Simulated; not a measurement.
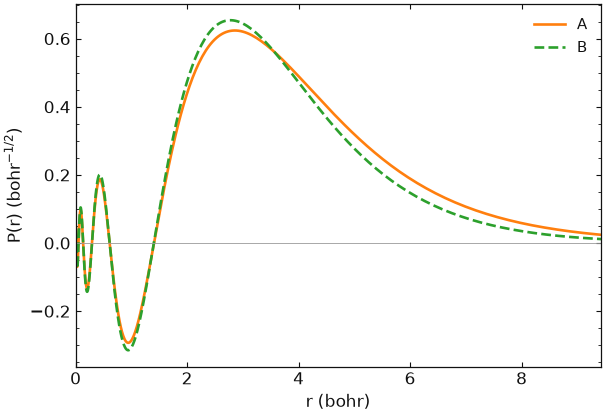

Two charge states of lawrencium were computed: Lr in [Rn] 5f14 7s2 7p1 (7p1/2: 1); Lr⁺ in [Rn] 5f14 7s2. Theory: Dirac Kohn-Sham, PBEsol, spin-unpolarised, spherical densities, finite nucleus (computed with the in-house radial solver).

The plot shows P(r) = r R(r) of the 7s orbital in both runs (large components where relativistic).

Which curve belongs to which run?

A is Lr in [Rn] 5f14 7s2 7p1 (7p1/2: 1) (⟨r⟩ = 3.36 bohr, eigenvalue −6.11 eV); B is Lr⁺ in [Rn] 5f14 7s2 (⟨r⟩ = 3.17 bohr, eigenvalue −11.5 eV). Fewer electrons screen less, so the orbital shrinks.

Of two timed runs behind this, the shorter took 0.21 s of wall time and the longer 0.24 s, on one thread (processor not recorded).
